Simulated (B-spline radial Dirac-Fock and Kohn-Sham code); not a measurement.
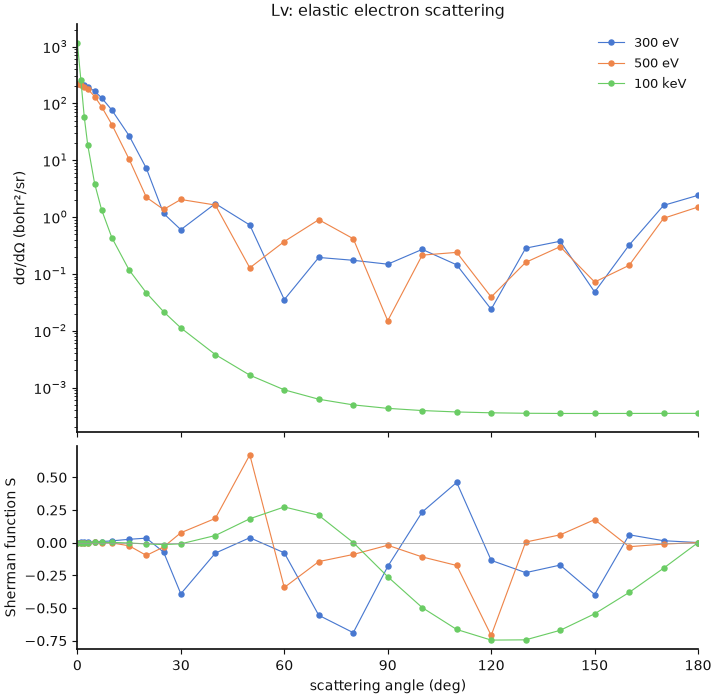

Differential cross section for elastic electron scattering and the Sherman function against angle at 300 eV, 500 eV and 100 keV, computed at the marked angles. System: the livermorium atom. The calculation used Dirac partial waves in the static Dirac–Fock field with Furness–McCarthy exchange, no polarisation or absorption (a B-spline radial code).

Where are the minima at 300 eV?

Answer. Near 30° (0.60 bohr²/sr), 60° (0.035 bohr²/sr), 90° (0.15 bohr²/sr), 120° (0.024 bohr²/sr) and 150° (0.048 bohr²/sr), to the spacing of the grid.

What does this calculation give for the integrated and first transport cross sections at 300 eV, and for the share scattered backwards?

Answer. 25.7 and 3.80 bohr²; 6.1 % goes into the backward hemisphere.

By what factor does the cross section at 300 eV drop from 0° to 180°?

Answer. From 222 to 2.4 bohr²/sr, a factor of 92.

How polarised can the scattered electrons become at 300 eV?

Answer. The Sherman function reaches −0.69 near 80° on this grid. Near a deep minimum it can peak far higher between the marked angles.
